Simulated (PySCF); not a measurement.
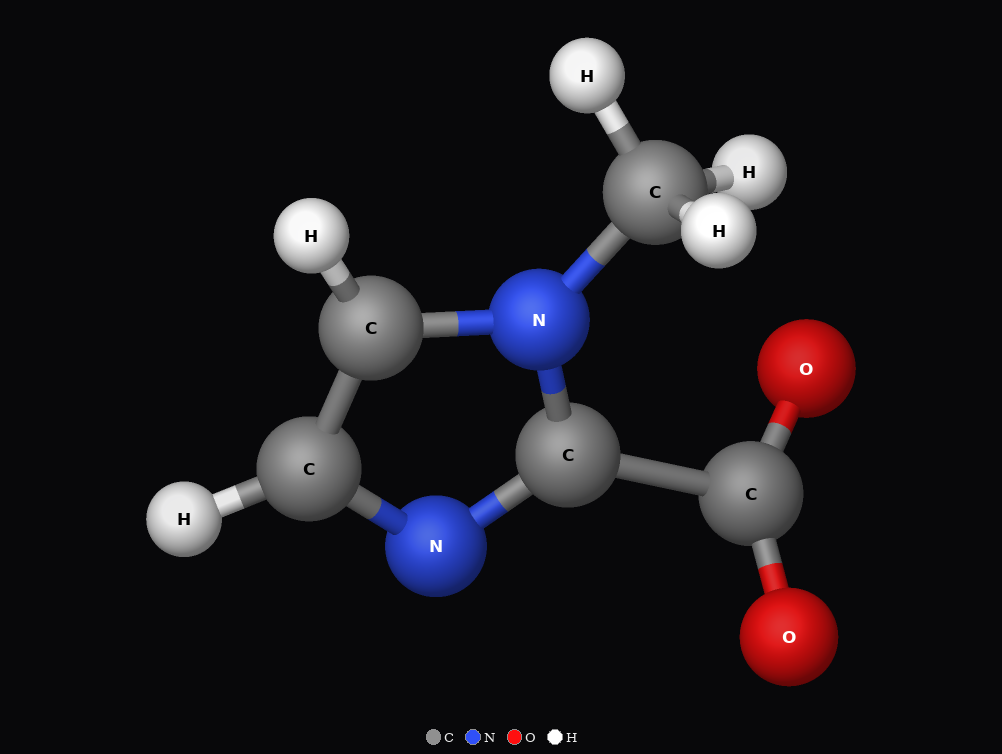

State: neutral, doublet. The geometry was computed by an optimisation with GFN2-xTB. No frequency run is at hand to confirm it as a minimum. Level of theory: UKS B3LYP, pcH-1 on C H N O, non-relativistic (PySCF 2.14.0).

Predict the main results.

The species is C₅H₅N₂O₂ (`Cn1ccnc1C([O])=O`).
- ⟨S²⟩ of the determinant: 0.756
- isotropic g value: 2.00614

The PySCF run behind this (14 atoms in its input) took 1.8 min on one thread of Arm Neoverse V1, with a peak memory of 1 GiB. The host was shared with other jobs, which can slow a run.
